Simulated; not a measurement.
# Ca on the Hf(0001) surface

Ca atoms on one face of a Hf(0001) slab of four planes, one for every nine atoms of the outermost plane. The atoms were relaxed with PBE. Deeper planes are drawn paler.

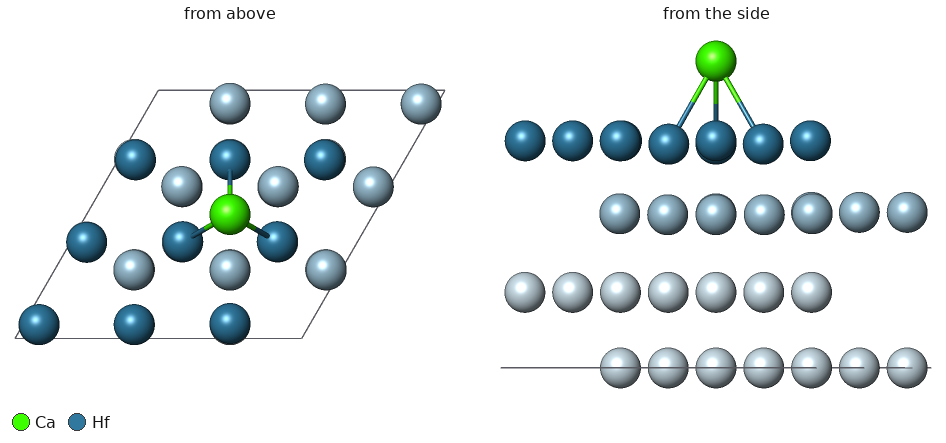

Each Ca sits in a hollow between three atoms, 2.71 Å above the outermost plane of Hf, with Ca–Hf distances of 3.32 Å. No atom of the second plane lies below it, which makes it the fcc hollow. Whether another site would be lower in energy isn't told by this run.

The run (relaxation of atoms, PBE, CaHf36, 37 atoms, k-mesh 4×4×1, cutoff 420 eV) took 30 min on 4 threads of Arm Neoverse V1, shared host.
